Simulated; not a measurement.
Te2Pt (slab)

The calculation's input:

```
crystal:
  lattice:
    - [3.9737191314, 0.0, 0.0]
    - [-1.9868595657, 3.4413417153, 0.0]
    - [0.0, 0.0, 23.132510464]
  atoms:
    - { symbol: Pt, position: [0.0, 0.0, 0.2554036504] }
    - { symbol: Te, position: [0.3333333333, 0.6666666667, 0.3162758856] }
    - { symbol: Te, position: [0.6666666667, 0.3333333333, 0.1945314153] }
    - { symbol: Pt, position: [-0.3333333333, 0.6666666667, 0.5383930494] }
    - { symbol: Te, position: [0.0, 1.3333333333, 0.5992652845] }
    - { symbol: Te, position: [0.3333333333, 1.0, 0.4775208142] }
basis:
  ecutwfc: 420
kpoints:
  mp_grid: { grid: [9, 9, 1] }
hamiltonian:
  xc: pbe
  pseudopotentials: { kind: paw, paw: { folder: soft_1 } }
  dispersion: d3bj
scf:
  occupations: { method: gaussian, width: 0.05 }
output:
  forces: true
  eigenvalues: true
  write_density: true
  write_potential: true
  elf: true
  volumetric_format: npy
efield:
  axis: 3
  dipole_correction: true
  ramp_width: 0.04
```

Launched as:

```sh
dft run input.yaml --threads 1 --pin off --max-ram 3072MiB --backend cpu --events-out ev --progress --plain --runs-dir out
```

A point of a scan over the structure, not its minimum; PAW files of the earlier set (soft_1).

The calculation used DFT PBE+D3(BJ), scalar-relativistic, plane waves, PAW.

The density is the valence pseudo-density of a PAW calculation; it isn't the true density close to the nuclei.

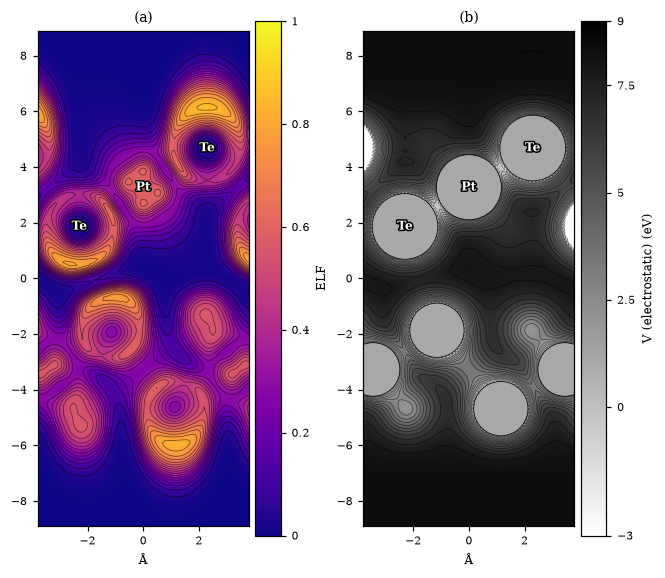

Figure 1. (a) ELF; (b) electrostatic potential energy of an electron on the (110) plane of the calculation cell, a cut from vacuum to vacuum. Grey discs cover the atomic cores in the potential map.

> What do the fields say about this system?

The plane passes through Pt and Te nuclei.
Atoms just off the plane (Pt, 0.7 Å away and Te, 0.7 Å away) can leave unmarked features too.
Te–Pt (2.69 Å): the ELF is about 0.55 at the midpoint.
The features right at Pt lie inside the PAW spheres, where the map follows smoothed inner orbitals and isn't to be read closely.
Outside the cores the potential energy rises away from the atoms and is highest in the vacuum; its zero is arbitrary.

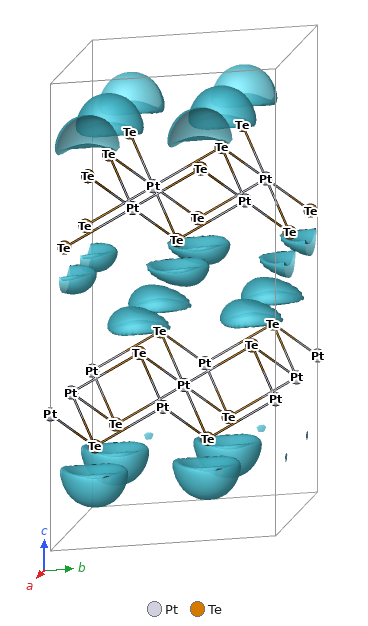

Figure 2. Isosurface of the ELF at 0.7 (cyan), seen slightly off an axis. Core shells and regions of very low density are left out. Sticks mark near contacts.

> Where are the electrons localised?

The ELF exceeds this value in four lobes on Te, pointing away from the bonds (lone pairs), counted in one cell of 6 atoms. Counts are for one cell; the picture repeats the cell along the surface.

> Does the calculation give a band gap?

It is gapped, with a Kohn–Sham gap of 0.38 eV on the k-point mesh (the band edges may lie off the mesh, which would make the gap smaller).

Run time: the PBE+D3(BJ) single point behind this (6 atoms in its input) took 83 s on one thread of Arm Neoverse V2, with a peak memory of 0.77 GiB. The host was shared, and the program was a development build.
